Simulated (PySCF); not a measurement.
C₄H₉Cl₂In (SMILES CC(C)[CH2][In]([Cl])[Cl])

```xyz
16

In    1.0882    1.4427    1.2607
Cl    3.4407    1.4569    1.3169
Cl    0.2626    3.6429    1.2276
C    -0.1496   -0.3264    1.2719
C    -0.5092   -0.7613   -0.1457
C     0.7331   -1.0428   -0.9812
C    -1.4262    0.2405   -0.8364
H    -1.0404   -0.0875    1.8728
H     0.4343   -1.0932    1.8032
H    -1.0679   -1.7126   -0.0499
H     1.3117   -0.1147   -1.1556
H     0.4728   -1.4461   -1.9713
H     1.4072   -1.7582   -0.4860
H    -0.9268    1.2180   -0.9683
H    -2.3439    0.4200   -0.2560
H    -1.7210   -0.1122   -1.8365
```

Geometry: PBE0-D3(BJ)/def2-SVP; core potentials replace the inner electrons of In.

Theory: wB97X-D/def2-SVPD, SCF density, gas phase, scalar-relativistic core potentials on the heavy atoms (PySCF 2.14.0).

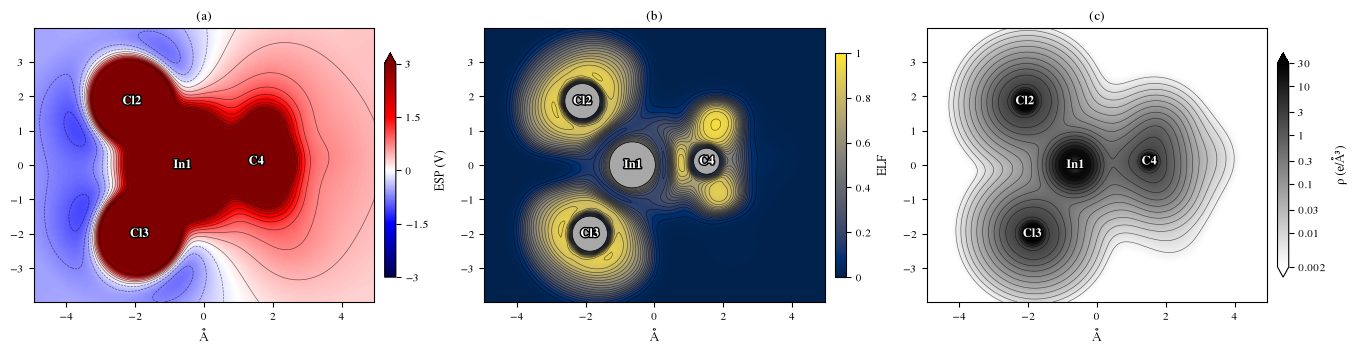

Figure 1. (a) electrostatic potential; (b) ELF; (c) electron density on the plane of atoms Cl3, In1 and C4. Grey discs cover the atomic cores in the ELF map.

Question: Describe what can be read from this map.

Answer: Atoms in the plane: In, Cl and C.
C–In (2.16 Å): ρ at the midpoint is about 0.66 e/Å³; the ELF peaks at about 0.90 in the valence shell of C, 0.7 Å from its nucleus, and drops to about 0.20 between the two atoms.
In–Cl (2.35 Å): the density is about 0.51 e/Å³ at the midpoint; the ELF peaks at about 0.85 in the valence shell of Cl, 0.8 Å from its nucleus, and drops to about 0.15 between the two atoms.
The ELF also peaks beside Cl3 and Cl2, away from the bonds: lone-pair regions.
In this plane, outside the dense part of the molecule, the potential is most negative (−1.1 V) near Cl3.

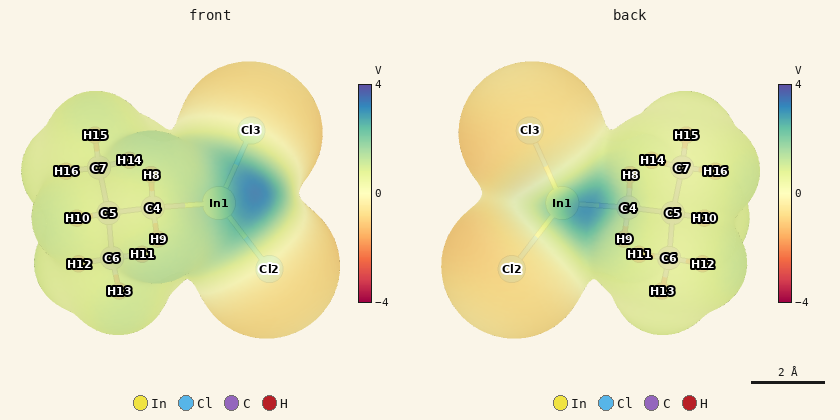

Figure 2. The molecular electrostatic potential painted on the density surface at 0.002 e/bohr³, seen from the front and from behind; red is negative and blue positive.

Question: Describe the electrostatic potential map.

Answer: The most negative region (about −1.1 V) lies over Cl2 and Cl3, the most positive (about +3.1 V) over In1.

Timing: the TDDFT wB97X-D/def2-SVPD run behind this (16 atoms in its input) took 6.1 min (wall time) on one thread of Arm Neoverse V1, with a peak memory of 1.4 GiB. The host was shared with other jobs.
